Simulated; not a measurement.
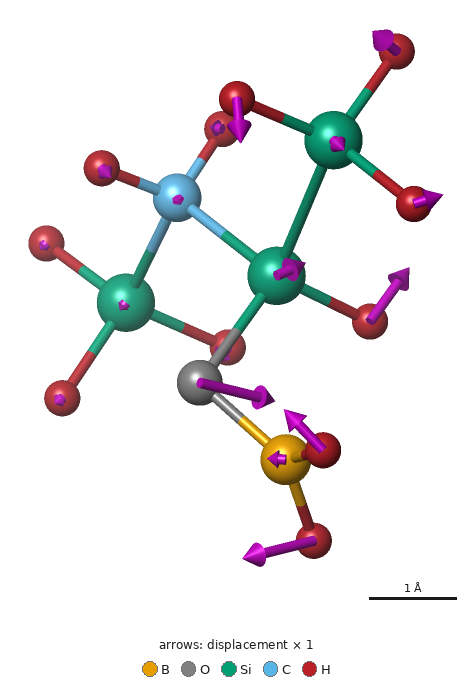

This is a relaxation of CH11BOSi3. The starting structure is drawn; purple arrows show the displacements, at their true length. The two geometries are superimposed by the best rigid fit.

A ball-and-stick model, seen from a free direction.

The run was meant to prepare an end point of a later path (hydrogen shift) calculation, from a guessed geometry; whether the relaxed structure still is that end point isn't judged here.

The calculation used an electronic-structure code, RKS B3LYP-D4/6-31G*.

The input:
```yaml
crystal:
  periodic: [false, false, false]
  atoms:
    - { symbol: B, position_ang: [-1.917, -0.9655, 1.5645] }
    - { symbol: O, position_ang: [-0.6932, -0.2127, 1.4816] }
    - { symbol: Si, position_ang: [-0.1782, -0.3696, -0.1576] }
    - { symbol: Si, position_ang: [0.9566, -2.3277, -0.4118] }
    - { symbol: C, position_ang: [1.076, 0.9847, -0.5368] }
    - { symbol: Si, position_ang: [0.2275, 2.6658, -0.3766] }
    - { symbol: H, position_ang: [-2.9503, -0.3397, 1.3608] }
    - { symbol: H, position_ang: [-1.9524, -2.0461, 1.8472] }
    - { symbol: H, position_ang: [-1.2587, -0.2518, -1.0576] }
    - { symbol: H, position_ang: [-0.0637, -3.4236, -0.0987] }
    - { symbol: H, position_ang: [2.0101, -2.4191, 0.5407] }
    - { symbol: H, position_ang: [1.3847, -2.445, -1.7752] }
    - { symbol: H, position_ang: [1.8676, 0.9692, 0.1849] }
    - { symbol: H, position_ang: [1.4357, 0.8772, -1.5334] }
    - { symbol: H, position_ang: [-0.8908, 2.6998, -1.3253] }
    - { symbol: H, position_ang: [1.1994, 3.7515, -0.6583] }
    - { symbol: H, position_ang: [-0.2722, 2.8522, 0.9918] }
basis:
  gaussian: { orbitals: "6-31G*" }
hamiltonian:
  xc: b3lyp
  dispersion: d4
relax:
  f_tol: 0.02
  max_steps: 50
```

Command:
```bash
dft run input.yaml --threads 2 --pin off --max-ram 3072MiB --backend cpu --events-out ev --progress --plain --runs-dir out
```

Q: What happened in the run?

A: O2 moves most after the best rigid fit: 1.12 Å. By element the largest moves are O 1.12 Å, H 1.08 Å, Si 0.45 Å, B 0.22 Å, C 0.10 Å. Among the contacts that change: B1–O2 1.439 → 1.350 Å, B1–H8 1.118 → 1.204 Å, Si3–H9 1.411 → 1.488 Å, Si3–Si4 2.277 → 2.352 Å. Bond angles that change, for instance: B1–O2–Si3 105.1° → 133.1°, Si3–Si4–H10 105.1° → 112.8°, Si4–Si3–C5 105.3° → 111.9°. Among other motions, groups turn about B1–O2 by about 90°, O2–Si3 by about 80°. After 17 accepted moves (18 points after the start) the energy has fallen by 109.7 kJ/mol. Largest force component: 4 eV/Å at the start, 0.0065 eV/Å at the end. The line search rejected the trial step at point 10 of the run, counted from 0.

Timing: the B3LYP-D4/6-31G* relaxation behind this (17 atoms in its input) took 53 s of wall time on 2 threads of AMD EPYC 9R45 (Zen 5), with a peak memory of 0.35 GiB. The host was shared, and the program was a development build.
